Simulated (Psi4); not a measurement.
## PH₂O₂ (charge −1): field calculation

- system: PH₂O₂, charge −1
- method: CCSD/pcseg-0, RHF, in an applied electric field (Psi4 1.11)

The geometry comes from this level: GFN2-xTB.

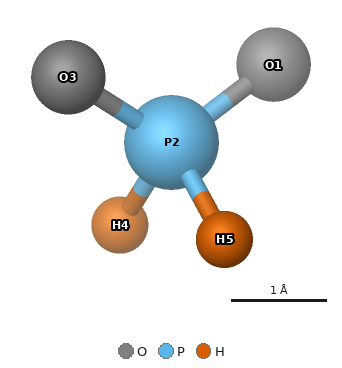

Fig. 1: The structure (ball-and-stick view, seen at a tilt; atoms are numbered from 1 in the order of the input). Bond lengths as drawn: H–P 1.41 Å and O–P 1.48 Å.

Input file (run.py):
```python
import psi4

psi4.set_memory(1600000000)
psi4.set_num_threads(1)
psi4.set_output_file('psi4.out', False)

m = psi4.geometry("""
-1 1
O
P 1 1.478345
O 2 1.478481 1 118.46435
H 2 1.411764 1 110.10959 3 127.93834
H 2 1.411841 4 95.52177 3 113.79532
symmetry c1
no_reorient
no_com
""")

psi4.set_options({
    'basis': 'pcseg-0',
    'scf_type': 'df',
    'freeze_core': True,
    'cc_type': 'df',
    'perturb_h': True,
    'perturb_with': 'dipole',
    'perturb_dipole': [0.0, 0.01, 0.0],
})

e, wfn = psi4.energy('ccsd', return_wfn=True)
print(f'ccsd energy: {e:.10f} Eh')
```

Command:
```bash
python run.py
```

The program's output:
```
Psi4 1.11 release

    For method 'CCSD', SCF Algorithm Type (re)set to DISK_DF.

   => Loading Basis Set <=

    Name: PCSEG-0
    Role: ORBITAL
    Keyword: BASIS

         ---------------------------------------------------------
                                   SCF
                              RHF Reference
                        1 Threads,   1525 MiB Core
         ---------------------------------------------------------

  ==> Geometry <==

    Molecular point group: c1
    Full point group: C1

    Geometry (in Angstrom), charge = -1, multiplicity = 1:

       Center              X                  Y                   Z               Mass
    ------------   -----------------  -----------------  -----------------  -----------------
         O           -0.000009931691     0.294644304085    -1.302960236745    15.994914619570
         P           -0.000009931691     0.294644304085     0.175384763255    30.973761998420
         O           -0.000009931691    -1.005108798423     0.880046341518    15.994914619570
         H            1.045532277047     1.109700925321     0.660773046613     1.007825032230
         H           -1.044911797374     1.110502291198     0.661029535941     1.007825032230

  Running in c1 symmetry.

  Rotational constants: A =      1.14870  B =      0.31320  C =      0.26301 [cm^-1]
  Rotational constants: A =  34437.24274  B =   9389.35636  C =   7884.73465 [MHz]
  Nuclear repulsion =  117.897362030965326

  Charge       = -1
  Multiplicity = 1
  Electrons    = 34
  Nalpha       = 17
  Nbeta        = 17

  ==> Algorithm <==

  SCF Algorithm Type is DISK_DF.
  DIIS enabled.
  MOM disabled.
  Fractional occupation disabled.
  Guess Type is SAD.
  Energy threshold   = 1.00e-08
  Density threshold  = 1.00e-08
  Integral threshold = 1.00e-12

  ==> Primary Basis <==

  Basis Set: PCSEG-0
    Blend: PCSEG-0
    Number of shells: 21
    Number of basis functions: 35
    Number of Cartesian functions: 35
    Spherical Harmonics?: true
    Max angular momentum: 1

   => Loading Basis Set <=

    Name: (PCSEG-0 AUX)
    Role: JKFIT
    Keyword: DF_BASIS_SCF

  ==> Integral Setup <==

  ==> DiskDFJK: Density-Fitted J/K Matrices <==

    J tasked:                  Yes
    K tasked:                  Yes
    wK tasked:                  No
    Integrals threads:           1
    Memory [MiB]:             1144
    Algorithm:                Core
    Integral Cache:           SAVE
    Schwarz Cutoff:          1E-12
    Fitting Condition:       1E-10

   => Auxiliary Basis Set <=

  Basis Set: (PCSEG-0 AUX)
    Blend: DEF2-UNIVERSAL-JKFIT
    Number of shells: 100
    Number of basis functions: 318
    Number of Cartesian functions: 381
    Spherical Harmonics?: true
    Max angular momentum: 4

  Perturbing V by 0.010000 mu(y).
  Minimum eigenvalue in the overlap matrix is 2.2931171783E-02.
  Reciprocal condition number of the overlap matrix is 6.0202151641E-03.
    Using symmetric orthogonalization.

  ==> Pre-Iterations <==

  SCF Guess: Superposition of Atomic Densities via on-the-fly atomic UHF (no occupation information).

   -------------------------
    Irrep   Nso     Nmo
   -------------------------
     A         35      35
   -------------------------
    Total      35      35
   -------------------------

  ==> Iterations <==

                           Total Energy        Delta E     RMS |[F,P]|

   @DF-RHF iter SAD:  -490.32374218035488   -4.90324e+02   0.00000e+00
   @DF-RHF iter   1:  -490.42327769604753   -9.95355e-02   2.00148e-02 ADIIS/DIIS
   @DF-RHF iter   2:  -490.53715811511410   -1.13880e-01   1.44902e-02 ADIIS/DIIS
   @DF-RHF iter   3:  -490.62689748022507   -8.97394e-02   1.02739e-03 ADIIS/DIIS
   @DF-RHF iter   4:  -490.62773658895588   -8.39109e-04   1.75139e-04 ADIIS/DIIS
   @DF-RHF iter   5:  -490.62776387523633   -2.72863e-05   9.37684e-05 DIIS
   @DF-RHF iter   6:  -490.62777093430458   -7.05907e-06   2.77870e-05 DIIS
   @DF-RHF iter   7:  -490.62777243881658   -1.50451e-06   6.57447e-06 DIIS
   @DF-RHF iter   8:  -490.62777253811663   -9.93001e-08   9.28061e-07 DIIS
   @DF-RHF iter   9:  -490.62777253986894   -1.75231e-09   1.91351e-07 DIIS
   @DF-RHF iter  10:  -490.62777253993409   -6.51426e-11   5.07262e-08 DIIS
   @DF-RHF iter  11:  -490.62777253994034   -6.25278e-12   9.69820e-09 DIIS
  Energy and wave function converged.

  ==> Post-Iterations <==

    Orbital Energies [Eh]
    ---------------------

    Doubly Occupied:

       1A    -79.795419     2A    -20.256765     3A    -20.249859
       4A     -7.300486     5A     -5.312723     6A     -5.309721
       7A     -5.308441     8A     -1.119931     9A     -1.040730
      10A     -0.604760    11A     -0.428186    12A     -0.369913
      13A     -0.310813    14A     -0.216386    15A     -0.210205
      16A     -0.197284    17A     -0.190480

    Virtual:

      18A      0.373263    19A      0.441870    20A      0.469652
      21A      0.520188    22A      0.791990    23A      0.948127
      24A      1.008988    25A      1.213237    26A      1.227578
      27A      1.239436    28A      1.662592    29A      1.798082
      30A      2.040090    31A      2.132329    32A      2.173439
      33A      2.235244    34A      2.315063    35A      2.364136

    Final Occupation by Irrep:
              A
    DOCC [    17 ]
    NA   [    17 ]
    NB   [    17 ]

  @DF-RHF Final Energy:  -490.62777253994034

   => Energetics <=

    Nuclear Repulsion Energy =            117.8973620309653256
    One-Electron Energy =                -920.6060689193163853
    Two-Electron Energy =                 312.0809343484107785
    Total Energy =                       -490.6277725399403380

Computation Completed

Properties will be evaluated at   0.000000,   0.000000,   0.000000 [a0]

Properties computed using the SCF density matrix

 Multipole Moments:

 ------------------------------------------------------------------------------------
     Multipole            Electronic (a.u.)      Nuclear  (a.u.)        Total (a.u.)
 ------------------------------------------------------------------------------------

 L = 1.  Multiply by 2.5417464519 to convert [e a0] to [Debye]
 Dipole X            :         -0.0008450            0.0005907           -0.0002542
 Dipole Y            :         -1.0423433            1.8068651            0.7645217
 Dipole Z            :         -0.4957652            1.0757509            0.5799857
 Magnitude           :                                                    0.9596233

 ------------------------------------------------------------------------------------

	total time  =          1 seconds =       0.02 minutes
  Constructing Basis Sets for FNOCC...

   => Loading Basis Set <=

    Name: (PCSEG-0 AUX)
    Role: JKFIT
    Keyword: DF_BASIS_SCF

   => Loading Basis Set <=

    Name: (PCSEG-0 AUX)
    Role: RIFIT
    Keyword: DF_BASIS_CC

        *******************************************************
        *                                                     *
        *                       DF-CCSD                       *
        *                 Density-fitted CCSD                 *
        *                                                     *
        *                                                     *
        *******************************************************

  ==> 3-index integrals <==

 => Primary Basis Set <=

  Basis Set: PCSEG-0
    Blend: PCSEG-0
    Number of shells: 21
    Number of basis functions: 35
    Number of Cartesian functions: 35
    Spherical Harmonics?: true
    Max angular momentum: 1

 => Auxiliary Basis Set <=

  Basis Set: (PCSEG-0 AUX)
    Blend: DEF2-SV_P_-RI
    Number of shells: 64
    Number of basis functions: 186
    Number of Cartesian functions: 213
    Spherical Harmonics?: true
    Max angular momentum: 3

  DFTensor Memory: Qso construction needs 0.004 GiB; user supplied 1.416 GiB.
    Number of auxiliary functions:         186

  ==> Memory <==

        Total memory available:              1.490 [GiB]
        CCSD memory requirements:            0.005 [GiB]
            3-index integrals:               0.002 [GiB]
            CCSD intermediates:              0.004 [GiB]

  ==> Input parameters <==

        Freeze core orbitals?                 yes
        Use frozen natural orbitals?           no
        r_convergence:                  1.000e-07
        e_convergence:                  1.000e-06
        Number of DIIS vectors:                 8
        Number of frozen core orbitals:         7
        Number of active occupied orbitals:    10
        Number of active virtual orbitals:     18
        Number of frozen virtual orbitals:      0

  Begin singles and doubles coupled cluster iterations

   Iter  DIIS          Energy       d(Energy)          |d(T)|     time
      0   0 1   -0.3220493835   -0.3220493835    0.2801607796        0
      1   1 1   -0.3101245917    0.0119247918    0.0854755874        0
      2   2 1   -0.3257609808   -0.0156363891    0.0313412311        0
      3   3 1   -0.3271238785   -0.0013628977    0.0160267889        0
      4   4 1   -0.3268956711    0.0002282073    0.0029534459        0
      5   5 1   -0.3269214802   -0.0000258091    0.0011899107        0
      6   6 1   -0.3269269780   -0.0000054978    0.0003110044        0
      7   7 1   -0.3269144422    0.0000125358    0.0001051585        0
      8   8 1   -0.3269148260   -0.0000003838    0.0000279983        0
      9   8 2   -0.3269160101   -0.0000011840    0.0000100938        0
     10   8 3   -0.3269157414    0.0000002686    0.0000042327        0
     11   8 4   -0.3269157914   -0.0000000500    0.0000013813        0
     12   8 5   -0.3269157366    0.0000000548    0.0000004322        0
     13   8 6   -0.3269157384   -0.0000000019    0.0000001598        0
     14   8 7   -0.3269157404   -0.0000000020    0.0000000506        0

  CCSD iterations converged!

        T1 diagnostic:                        0.019035439979
        D1 diagnostic:                        0.053455935611

        OS MP2 correlation energy:           -0.237850579898
        SS MP2 correlation energy:           -0.084198803577
        MP2 correlation energy:              -0.322049383475
      * MP2 total energy:                  -490.949821923415

        OS CCSD correlation energy:          -0.256887523137
        SS CCSD correlation energy:          -0.070028217242
        CCSD correlation energy:             -0.326915740379
      * CCSD total energy:                 -490.954688280319

  Total time for CCSD iterations:       0.10 s (user)
                                        0.04 s (system)
                                           0 s (total)

  Time per iteration:                   0.01 s (user)
                                        0.00 s (system)
                                        0.00 s (total)

	total time  =          0 seconds =       0.00 minutes

	total time  =          0 seconds =       0.00 minutes
```

Standard output:
```
ccsd energy: -490.9546882803 Eh
```

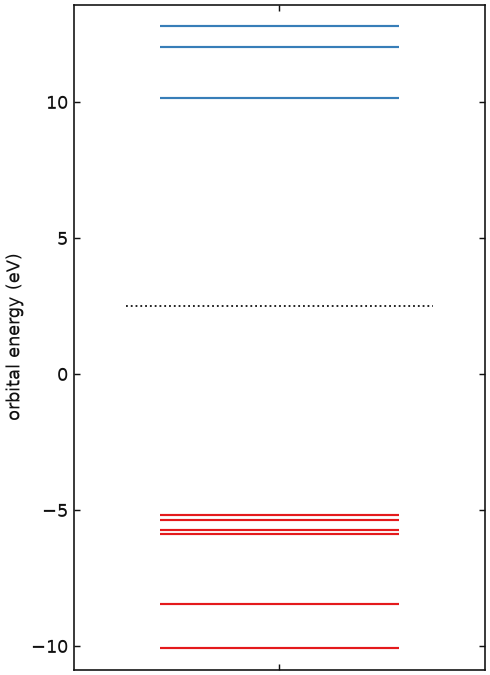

Fig. 2: Orbital energies near the frontier (SCF reference); the dotted line parts filled from empty levels, and levels within 0.02 eV of each other stand side by side. Highest filled −5.18 eV, lowest empty 10.16 eV, 15.34 eV apart.

Results in brief:

| quantity | value |
| --- | --- |
| outcome | converged |
| total energy | −490.954688 hartree |
| SCF energy | −490.627773 hartree |
| MP2 energy | −490.949822 hartree |
| CCSD energy | −490.954688 hartree |
| correlation energy | −0.326916 hartree |
| basis functions | 35 |
| T1 diagnostic | 0.019 |
| HOMO of the SCF reference | −5.18 eV |
| LUMO of the SCF reference | 10.16 eV |
| hardware | 1 thread of Intel Xeon (Granite Rapids), 12 GiB of memory available, shared host |
| wall time | 1.4 s |
| peak memory | 0.2 GiB |
